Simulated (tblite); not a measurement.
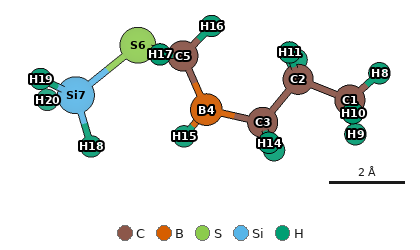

Fig. 1: The structure as given in the input (ball-and-stick view, seen at a tilt; atoms are numbered from 1 in the order of the input). Bond lengths as drawn: B–C 1.57 to 1.59 Å, B–H 1.18 Å, C–C 1.50 to 1.52 Å, C–H 1.08 to 1.13 Å, C–S 1.82 Å, H–Si 1.47 to 1.49 Å and S–Si 2.14 Å.

## Geometry relaxation of C₄H₁₃BSSi (part 1 of 2)

C₄H₁₃BSSi, SMILES CCCBCS[SiH3], computed with GFN2-xTB geometry optimisation, gas phase (tblite 0.8.0).

It belongs to a series of runs on one base structure; here: H on C replaced by C2H5.

Input file
```
{"job": {"kind": "relax", "xc": "GFN2-xTB", "basis": "xTB"}, "charge": 0, "multiplicity": 1}
C     -3.400300    -0.022000    -0.526700
C     -1.942900    -0.432200    -0.619700
C     -1.164900     0.599100     0.150800
B      0.386100     0.380900     0.185300
C      1.085800    -1.039400     0.046500
S      2.581700    -0.809300    -0.966800
Si     4.023100     0.393100     0.068100
H     -4.061100    -0.639300    -1.124200
H     -3.494100     1.058900    -0.808700
H     -3.745000    -0.079500     0.532000
H     -1.835000    -1.407700    -0.054500
H     -1.637900    -0.571800    -1.653500
H     -1.359200     1.578500    -0.372500
H     -1.593500     0.760600     1.166500
H      1.059200     1.320300    -0.072200
H      0.410700    -1.805700    -0.396600
H      1.473300    -1.413200     1.032100
H      3.419100     1.545200     0.755800
H      4.751300    -0.384500     1.091700
H      5.038700     0.978800    -0.846300
```

The first line tells a small driver script what to run in tblite; the rest is the geometry in Å.

Machine: 1 CPU thread, shared host.

Launch command:
```bash
OMP_NUM_THREADS=1 python <driver script> task.json out
```

What the program printed
```
step      E/eV     max force
  0    -582.04084    2.220
  1    -582.23112    0.822
  2    -582.29917    0.560
  3    -582.34962    0.626
  4    -582.39227    0.675
  5    -582.42917    0.502
  6    -582.45907    0.505
  7    -582.48276    0.389
  8    -582.50460    0.432
  9    -582.52411    0.387
 10    -582.53668    0.266
 11    -582.54417    0.200
 12    -582.54936    0.179
 13    -582.55387    0.158
 14    -582.55863    0.148
 15    -582.56317    0.165
 16    -582.56680    0.166
 17    -582.56947    0.139
 18    -582.57147    0.087
 19    -582.57320    0.091
 20    -582.57487    0.103
 21    -582.57642    0.120
 22    -582.57785    0.090
 23    -582.57927    0.081
 24    -582.58087    0.107
 25    -582.58278    0.120
 26    -582.58501    0.135
 27    -582.58742    0.107
 28    -582.58989    0.133
 29    -582.59247    0.128
 30    -582.59516    0.144
 31    -582.59790    0.141
 32    -582.60051    0.109
 33    -582.60282    0.123
 34    -582.60507    0.127
 35    -582.60783    0.150
 36    -582.61120    0.170
 37    -582.61456    0.130
 38    -582.61727    0.100
 39    -582.61949    0.098
 40    -582.62181    0.134
 41    -582.62453    0.132
 42    -582.62740    0.108
 43    -582.63004    0.112
 44    -582.63245    0.113
 45    -582.63465    0.137
 46    -582.63628    0.166
 47    -582.63850    0.097
 48    -582.64049    0.081
 49    -582.64192    0.086
 50    -582.64357    0.104
 51    -582.64514    0.087
 52    -582.64639    0.083
 53    -582.64719    0.063
 54    -582.64780    0.066
 55    -582.64845    0.055
 56    -582.64921    0.063
 57    -582.65002    0.072
 58    -582.65070    0.056
 59    -582.65123    0.050
 60    -582.65181    0.070
 61    -582.65267    0.080
 62    -582.65379    0.084
 63    -582.65489    0.086
 64    -582.65583    0.069
 65    -582.65676    0.076
 66    -582.65796    0.097
 67    -582.65928    0.085
 68    -582.66022    0.061
 69    -582.66093    0.055
 70    -582.66160    0.065
 71    -582.66223    0.051
 72    -582.66262    0.031
 73    -582.66283    0.028
 74    -582.66301    0.030
 75    -582.66322    0.032
 76    -582.66347    0.037
 77    -582.66373    0.035
 78    -582.66400    0.037
 79    -582.66433    0.038
 80    -582.66479    0.052
 81    -582.66540    0.070
 82    -582.66613    0.076
 83    -582.66692    0.062
 84    -582.66767    0.055
 85    -582.66838    0.066
 86    -582.66921    0.075
 87    -582.67025    0.081
 88    -582.67137    0.081
 89    -582.67234    0.072
 90    -582.67315    0.069
 91    -582.67381    0.068
 92    -582.67477    0.076
 93    -582.67593    0.077
 94    -582.67692    0.081
 95    -582.67785    0.082
 96    -582.67881    0.090
 97    -582.68003    0.073
 98    -582.68172    0.114
 99    -582.68407    0.118
100    -582.68625    0.108
101    -582.68768    0.168
102    -582.69041    0.149
103    -582.69280    0.136
104    -582.69716    0.231
105    -582.70009    0.181
106    -582.70300    0.125
107    -582.70664    0.160
108    -582.71066    0.172
109    -582.72122    0.272
110    -582.72475    0.352
111    -582.73237    0.198
112    -582.73818    0.156
113    -582.74189    0.147
114    -582.74541    0.120
115    -582.74860    0.088
116    -582.75375    0.102
117    -582.75612    0.099
118    -582.75847    0.103
119    -582.76021    0.081
120    -582.76192    0.092
121    -582.76334    0.086
122    -582.76478    0.113
123    -582.76631    0.095
124    -582.76784    0.093
125    -582.76937    0.077
126    -582.77089    0.079
127    -582.77229    0.099
128    -582.77349    0.098
129    -582.77442    0.074
130    -582.77517    0.052
131    -582.77585    0.066
132    -582.77643    0.056
133    -582.77687    0.045
134    -582.77721    0.045
135    -582.77761    0.053
136    -582.77818    0.069
137    -582.77878    0.062
138    -582.77928    0.050
139    -582.77968    0.044
140    -582.78009    0.043
141    -582.78057    0.052
142    -582.78110    0.053
143    -582.78161    0.053
144    -582.78205    0.051
145    -582.78245    0.055
146    -582.78286    0.052
147    -582.78327    0.042
148    -582.78364    0.038
149    -582.78394    0.044
150    -582.78417    0.036
151    -582.78437    0.035
152    -582.78455    0.035
153    -582.78471    0.029
154    -582.78486    0.037
155    -582.78504    0.039
156    -582.78532    0.036
157    -582.78577    0.055
158    -582.78637    0.065
159    -582.78705    0.063
160    -582.78770    0.052
161    -582.78836    0.056
162    -582.78918    0.071
163    -582.79029    0.087
164    -582.79181    0.131
165    -582.79368    0.150
166    -582.79564    0.120
167    -582.79720    0.082
168    -582.79811    0.064
169    -582.79856    0.055
170    -582.79874    0.060
171    -582.79920    0.042
172    -582.79951    0.034
173    -582.79980    0.043
174    -582.80001    0.025
175    -582.80017    0.022
176    -582.80025    0.024
177    -582.80037    0.022
178    -582.80047    0.018
179    -582.80055    0.017
180    -582.80061    0.017
181    -582.80066    0.018
182    -582.80070    0.016
183    -582.80074    0.015
184    -582.80077    0.017
185    -582.80080    0.016
186    -582.80085    0.015
187    -582.80091    0.019
188    -582.80099    0.019
189    -582.80107    0.022
190    -582.80117    0.024
191    -582.80131    0.027
192    -582.80151    0.036
193    -582.80175    0.047
194    -582.80200    0.047
195    -582.80222    0.038
196    -582.80241    0.026
197    -582.80256    0.027
198    -582.80266    0.017
199    -582.80270    0.015
200    -582.80272    0.011
201    -582.80274    0.009
```

Trajectory as extended XYZ (Å, eV, eV/Å), 11 of the 202 frames kept, from step=0 to step=201
```
20
Properties=species:S:1:pos:R:3:forces:R:3 step=0 energy=-582.04084
C    -3.4003   -0.0220   -0.5267   -0.6000   0.8620   0.5230
C    -1.9429   -0.4322   -0.6197   -0.8350  -1.5010   1.4070
C    -1.1649    0.5991    0.1508    0.4030   1.5980  -0.1710
B     0.3861    0.3809    0.1853    0.2740   0.0650  -0.7200
C     1.0858   -1.0394    0.0465   -0.3090   0.2480   1.4090
S     2.5817   -0.8093   -0.9668    0.5730  -0.3730  -0.8880
Si    4.0231    0.3931    0.0681    0.5330   0.5000   0.3930
H    -4.0611   -0.6393   -1.1242   -0.0260   0.0710  -0.1380
H    -3.4941    1.0589   -0.8087   -0.1190  -0.9750  -0.0500
H    -3.7450   -0.0795    0.5320    0.2160  -0.0460  -0.7010
H    -1.8350   -1.4077   -0.0545   -0.0790   0.6380  -0.8440
H    -1.6379   -0.5718   -1.6535    0.1970   0.1750   0.1040
H    -1.3592    1.5785   -0.3725    0.2030  -0.5660   0.5050
H    -1.5935    0.7606    1.1665    0.2070  -0.3590  -0.5670
H     1.0592    1.3203   -0.0722   -0.0860  -0.0970   0.5310
H     0.4107   -1.8057   -0.3966    0.8900   0.4120   0.1630
H     1.4733   -1.4132    1.0321   -0.5210   0.0830  -0.7040
H     3.4191    1.5452    0.7558   -0.0980  -0.2580  -0.0940
H     4.7513   -0.3845    1.0917   -0.2640  -0.0170  -0.2150
H     5.0387    0.9788   -0.8463   -0.5590  -0.4600   0.0580
20
Properties=species:S:1:pos:R:3:forces:R:3 step=20 energy=-582.57487
C    -3.4795   -0.0405   -0.5155    0.0210  -0.0130  -0.0250
C    -2.0055   -0.4309   -0.5701    0.0120   0.0240   0.0130
C    -1.1258    0.6344    0.0919   -0.0070  -0.0070  -0.0080
B     0.4347    0.4579    0.0857   -0.0230   0.0200   0.0530
C     1.1668   -0.9312    0.0254    0.0550   0.0320  -0.0290
S     2.7024   -0.8686   -1.0138   -0.0600   0.0500   0.0670
Si    4.0564    0.3592    0.1031   -0.0540  -0.0480  -0.0400
H    -4.0715   -0.7171   -1.1268   -0.0570  -0.0360   0.0550
H    -3.6190    0.9689   -0.8990   -0.0020  -0.0160  -0.0050
H    -3.8516   -0.0713    0.5076    0.0100  -0.0020  -0.0430
H    -1.8693   -1.3962   -0.0754    0.0200   0.0540  -0.0380
H    -1.7048   -0.5416   -1.6153    0.0070  -0.0040   0.0510
H    -1.3874    1.6091   -0.3322   -0.0320  -0.0400   0.0130
H    -1.4039    0.7042    1.1527   -0.0360   0.0130  -0.0410
H     1.0769    1.4302    0.2059    0.0170   0.0040   0.0110
H     0.5828   -1.7397   -0.4124    0.0380   0.0140  -0.0010
H     1.4824   -1.2564    1.0196   -0.0020   0.0060  -0.0210
H     3.3500    1.4523    0.7534   -0.0040   0.0130  -0.0060
H     4.7054   -0.4439    1.1344    0.0170  -0.0520  -0.0080
H     4.9552    0.8319   -0.9318    0.0810  -0.0120   0.0020
20
Properties=species:S:1:pos:R:3:forces:R:3 step=40 energy=-582.62181
C    -3.4884   -0.1225   -0.5240   -0.0540  -0.0160   0.0110
C    -1.9974   -0.4306   -0.5811   -0.0060   0.0090   0.0080
C    -1.1841    0.6724    0.0954    0.0840   0.0560   0.0040
B     0.3809    0.5578    0.1843    0.1130  -0.0710  -0.0140
C     1.1710   -0.8001    0.0222   -0.0040  -0.0050   0.0070
S     2.6179   -0.6388   -1.1320   -0.1020   0.0220   0.0340
Si    4.1227    0.2728    0.0789    0.0140   0.0300   0.0020
H    -4.0597   -0.9372   -0.9625   -0.0430   0.0360  -0.0590
H    -3.7089    0.7968   -1.0655   -0.0190  -0.0630   0.0110
H    -3.8186    0.0021    0.5061    0.0210   0.0020   0.0050
H    -1.8140   -1.3924   -0.0992    0.0430   0.0130   0.0270
H    -1.6931   -0.5116   -1.6256    0.0440  -0.0470  -0.0130
H    -1.4424    1.6249   -0.3754   -0.0610   0.0300  -0.0040
H    -1.5358    0.7716    1.1305   -0.0010   0.0170   0.0020
H     0.9756    1.5430    0.4295    0.0140  -0.1130   0.0060
H     0.5936   -1.6187   -0.4074    0.0080   0.0580  -0.0030
H     1.5708   -1.1560    0.9760    0.0140   0.0630  -0.0570
H     3.5418    1.4360    0.7353    0.0290  -0.0010   0.0380
H     4.5973   -0.6941    1.0677   -0.0530   0.0100   0.0020
H     5.1657    0.6352   -0.8658   -0.0390  -0.0320  -0.0090
20
Properties=species:S:1:pos:R:3:forces:R:3 step=60 energy=-582.65181
C    -3.4708   -0.1966   -0.5332    0.0270  -0.0150  -0.0090
C    -1.9649   -0.4288   -0.5646    0.0410   0.0130   0.0210
C    -1.2012    0.7331    0.0723    0.0080   0.0130   0.0280
B     0.3537    0.6016    0.2558   -0.0030   0.0430  -0.0150
C     1.1583   -0.7289    0.0273   -0.0080   0.0140  -0.0090
S     2.4717   -0.3244   -1.2120    0.0380  -0.0060  -0.0130
Si    4.0971    0.2362    0.0575    0.0090   0.0050   0.0220
H    -3.9955   -1.0698   -0.9104   -0.0580  -0.0210  -0.0340
H    -3.7430    0.6598   -1.1453    0.0020   0.0260  -0.0090
H    -3.8048   -0.0084    0.4852   -0.0150  -0.0150   0.0090
H    -1.7359   -1.3487   -0.0232   -0.0140  -0.0210   0.0000
H    -1.6353   -0.5566   -1.5979   -0.0110  -0.0100   0.0170
H    -1.4618    1.6590   -0.4494    0.0340  -0.0190  -0.0310
H    -1.5916    0.8792    1.0881   -0.0220   0.0150   0.0170
H     0.9524    1.5452    0.6135    0.0050   0.0000   0.0350
H     0.6110   -1.5540   -0.4218   -0.0380  -0.0030   0.0250
H     1.6615   -1.0967    0.9210    0.0320  -0.0270  -0.0080
H     3.7751    1.4506    0.7992   -0.0160  -0.0030  -0.0150
H     4.3215   -0.8633    0.9944   -0.0150   0.0030  -0.0150
H     5.1973    0.4221   -0.8692    0.0050   0.0060  -0.0160
20
Properties=species:S:1:pos:R:3:forces:R:3 step=80 energy=-582.66479
C    -3.4472   -0.1917   -0.5535    0.0400  -0.0020   0.0050
C    -1.9449   -0.4477   -0.5091    0.0380   0.0010   0.0140
C    -1.1818    0.7393    0.0839    0.0010   0.0070  -0.0160
B     0.3644    0.5812    0.3295   -0.0390  -0.0060   0.0000
C     1.1528   -0.7452    0.0329    0.0000  -0.0130  -0.0010
S     2.4216   -0.2958   -1.2384   -0.0070   0.0090   0.0150
Si    4.0553    0.2588    0.0252   -0.0230   0.0280  -0.0300
H    -3.9565   -1.0110   -1.0538   -0.0470  -0.0210   0.0070
H    -3.6677    0.7283   -1.0898    0.0140   0.0090  -0.0380
H    -3.8454   -0.0995    0.4548   -0.0230  -0.0010   0.0100
H    -1.7544   -1.3401    0.0905   -0.0220  -0.0150   0.0120
H    -1.5784   -0.6436   -1.5188   -0.0060   0.0220  -0.0040
H    -1.3705    1.6153   -0.5449    0.0330   0.0270  -0.0010
H    -1.6359    0.9992    1.0483    0.0070  -0.0150  -0.0020
H     0.9625    1.4942    0.7608   -0.0100  -0.0040   0.0140
H     0.5784   -1.5489   -0.4205   -0.0120  -0.0110  -0.0170
H     1.6947   -1.1545    0.8841    0.0110  -0.0090   0.0310
H     3.7324    1.4820    0.7508    0.0070  -0.0100   0.0120
H     4.2586   -0.8481    0.9555    0.0150   0.0010   0.0150
H     5.1567    0.4384   -0.9001    0.0230   0.0020  -0.0260
```

Timing: the GFN2-xTB geometry optimisation behind this (20 atoms in its input) needed 4.8 s of wall time on one thread of Intel Xeon at 2.5 GHz, with a peak memory of 0.18 GiB. The machine was shared with other jobs.
